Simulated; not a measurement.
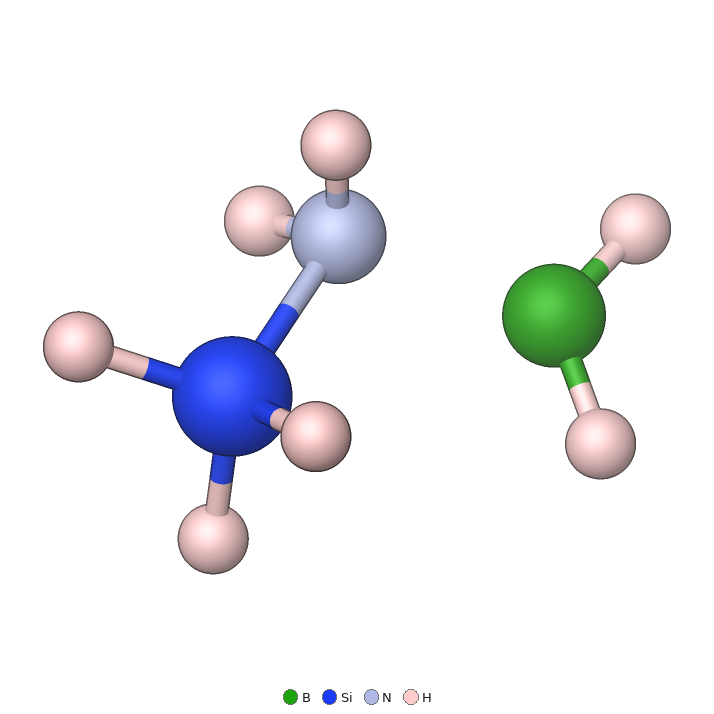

Starting geometry of the run.

Input:

```yaml
crystal:
  periodic: [false, false, false]
  atoms:
    - {symbol: B, position_ang: [-1.092591, 0.546146, -1.392397]}
    - {symbol: Si, position_ang: [0.557612, -0.971788, 0.877084]}
    - {symbol: N, position_ang: [0.238151, 0.742330, 0.096439]}
    - {symbol: H, position_ang: [-1.567406, -0.505502, -1.688072]}
    - {symbol: H, position_ang: [-1.398651, 1.532644, -1.982101]}
    - {symbol: H, position_ang: [-0.078075, 1.257065, 0.918296]}
    - {symbol: H, position_ang: [1.187837, 0.993585, -0.178091]}
    - {symbol: H, position_ang: [-0.627299, -1.545476, 1.409315]}
    - {symbol: H, position_ang: [1.076684, -1.899151, -0.064702]}
    - {symbol: H, position_ang: [1.494394, -0.894809, 1.941468]}
basis:
  gaussian: {orbitals: def2-SVP}
total_charge: 1
hamiltonian: {xc: pbe, dispersion: d4}
relax: {f_tol: 0.03, max_steps: 250}
```

Command:

```sh
dft run in.yaml --threads 2 --pin off --events-out ev --progress --plain --max-ram 4352MiB
```

Output (its end):

```
928 factors; their error is unknown
mean field -10139.38825585 eV, -372.6156456783 hartree, gradient 8.1e-6 eV, S^2 0.000000; 1 other end points of the search recorded, 0 dependent functions left out
the calculation of the forces begins
reference -10139.38828995 eV, -372.6156469315 hartree; 16, 16 occupied and 65, 65 virtual orbitals, 928 factors
Total energy: -10139.52057147 eV, -372.6205081876 hartree
Atom 0 at    -0.906966     0.508521    -1.055527 Å, force    -0.002609    -0.004324     0.001811 eV/Å
Atom 1 at     0.392911    -1.014271     0.904139 Å, force    -0.008431     0.009090    -0.015194 eV/Å
Atom 2 at     0.318328     0.616703    -0.181911 Å, force     0.008021    -0.002771     0.010155 eV/Å
Atom 3 at    -0.790686    -0.139678    -2.065477 Å, force    -0.004326    -0.002016     0.003059 eV/Å
Atom 4 at    -1.916126     1.019956    -0.642506 Å, force     0.000345    -0.000603    -0.001098 eV/Å
Atom 5 at     0.292794     1.429081     0.460812 Å, force     0.005041    -0.001040    -0.001580 eV/Å
Atom 6 at     1.204254     0.653122    -0.719217 Å, force     0.000926     0.001167     0.000008 eV/Å
Atom 7 at    -1.051048    -1.300748     1.145650 Å, force    -0.003744    -0.002758    -0.001158 eV/Å
Atom 8 at     1.088643    -1.966531    -0.003913 Å, force     0.004220    -0.000984    -0.002931 eV/Å
Atom 9 at     1.158553    -0.551111     2.095188 Å, force     0.000557     0.004240     0.006928 eV/Å
Dipole moment:     0.237151     0.348535    -0.045871 e Å
```

The run behind this (10 atoms in its input) took 35 s of wall time on 2 threads of Arm Neoverse V2. The host was shared, so the time is rough. The program was a development build.
